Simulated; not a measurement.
# AlF2H3Se: what the fields show

Input

```
crystal:
  periodic: [false, false, false]
  atoms:
    - {symbol: Al, position_ang: [-0.654813, -0.906381, 0.010426]}
    - {symbol: H, position_ang: [-1.945942, -0.026620, -0.175542]}
    - {symbol: F, position_ang: [-0.070541, -1.745173, -1.295492]}
    - {symbol: F, position_ang: [-0.327947, -1.530548, 1.511707]}
    - {symbol: H, position_ang: [0.722876, 1.771495, 0.990061]}
    - {symbol: Se, position_ang: [1.359132, 0.827792, 0.060897]}
    - {symbol: H, position_ang: [0.917336, 1.609535, -1.101958]}
basis:
  gaussian: {orbitals: def2-TZVPP}
hamiltonian: {xc: pbe0, dispersion: d4}
output: {orbitals: {seedname: orbitals}}
```

Command:

```sh
dft run in.yaml --threads 4 --pin off --events-out ev --progress --plain --max-ram 9574MiB
```

The reactant side of a reaction path; geometry: PBE0-D4/def2-TZVP.

These are results of RKS PBE0-D4/def2-TZVPP, not measurements.

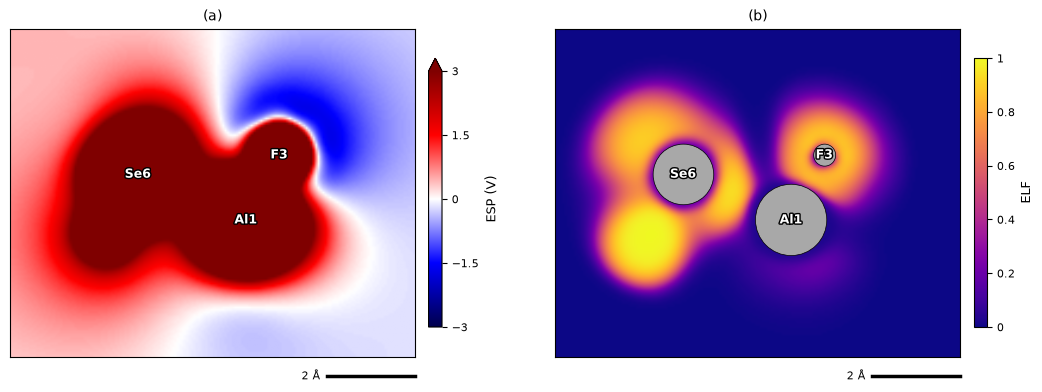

Figure 1. (a) electrostatic potential; (b) electron localisation function on the plane of atoms F3, Al1 and Se6. Grey discs cover the atomic cores in the ELF map.

Question: What do the fields say about this system?

Answer:
- The section cuts through Al, F and Se sites.
- Al–F (1.66 Å): the ELF peaks at about 0.85 in the valence shell of F, 0.6 Å from its nucleus, and is about 0.40 at the midpoint.
- Al–Se (2.66 Å): the ELF peaks at about 0.95 between the atoms: a polar covalent bond.
- The ELF also peaks beside F3 and Se6, away from the bonds: lone-pair regions.
- In this plane, outside the dense part of the molecule, the potential is most negative (−1.7 V) near F3.

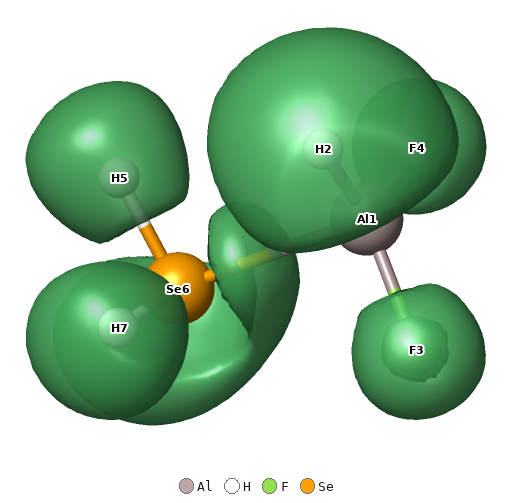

Figure 2. Isosurface of the electron localisation function at 0.75 (green), seen at a tilt. Only the valence region is drawn (cores and ρ < 0.01 e/Å³ removed).

Question: Where are the electrons localised?

Answer: The surface consists of three regions around hydrogen nuclei, one region on Se in which the atom's valence shell and bonds are merged and two regions wrapped around F (the valence shell of each).

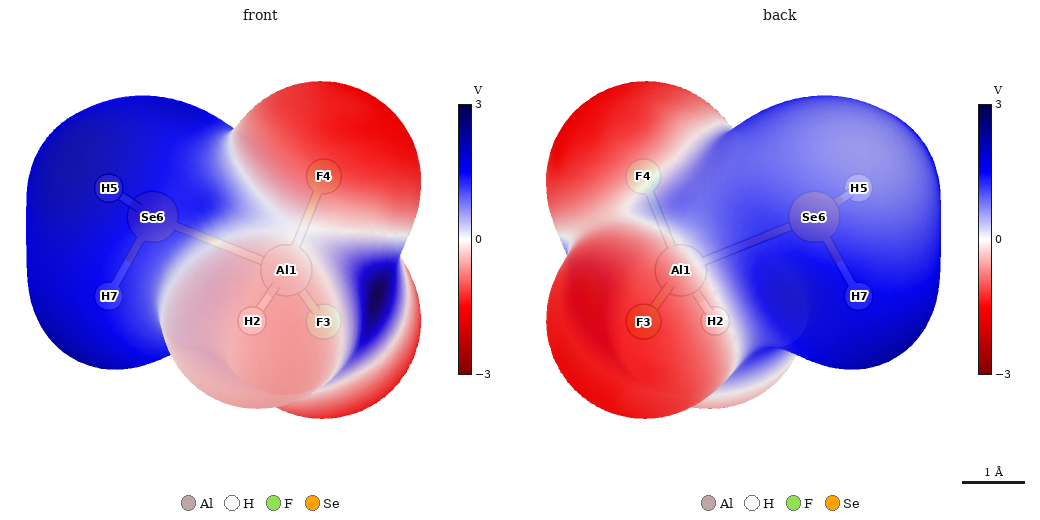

Figure 3. The molecular electrostatic potential painted on the density surface at 0.002 e/bohr³, seen from the front and from behind; red is negative and blue positive.

Question: Where is the surface potential most negative and most positive?

Answer: The most negative region (about −1.5 V, or −35 kcal/mol for a unit charge) lies over F3 and F4, the most positive (about +2.6 V, or +60 kcal/mol for a unit charge) over Al1.

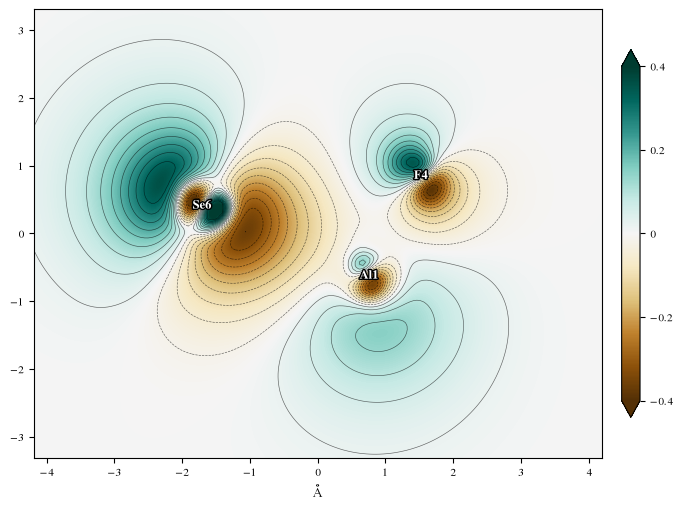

Figure 4. The HOMO on the plane of atoms F4, Al1 and Se6 (values in Å⁻³ᐟ²; the overall sign is arbitrary).

Question: Describe this orbital and give its energy.

Answer: It lies mainly on Se6 (about 35 %), H2 (about 35 %) and Al1 (about 20 %). Its energy is −8.53 eV.

Cost: the PBE0-D4/def2-TZVPP run behind this (7 atoms in its input) needed 7.5 s on 4 threads of AMD EPYC. The host was shared, and the program was a development build.
